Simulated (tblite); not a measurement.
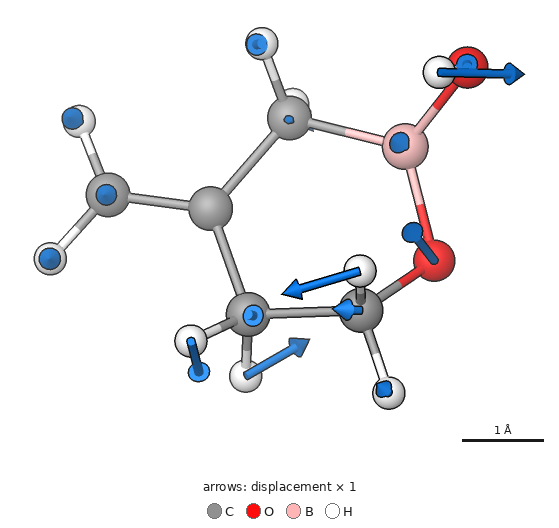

This is a relaxation of C5H9BO2. The starting structure is drawn; blue arrows show the displacements, at their true length. The two geometries are superimposed by the best rigid fit.

A ball-and-stick model, seen at a tilt.

Computed with tblite, GFN2-xTB geometry optimisation, gas phase. 

> What did the optimiser do to the structure, and how much energy did it gain?

The atom that moves furthest after the best rigid fit is an H atom (1.29 Å). By element the largest moves are H 1.29 Å, O 1.21 Å, C 0.44 Å, B 0.42 Å. Some distances before and after: B–O 1.467 → 1.350 Å, C–C 1.531 → 1.499 Å, H–O 0.987 → 0.958 Å, C–H 1.119 → 1.090 Å. Among the angles between lasting bonds that change: C–O–B 107.0° → 122.3°, B–O–H 104.6° → 114.1°, C–C–C 121.5° → 112.5°. Among other motions, torsion angles change about B–O by about 90°, B–O by about 65°, C–C by about 50°. After 72 geometry steps the energy has fallen by 173.7 kJ/mol. Cost: 0.72 s on 1 thread of Arm Neoverse N1 (shared host).
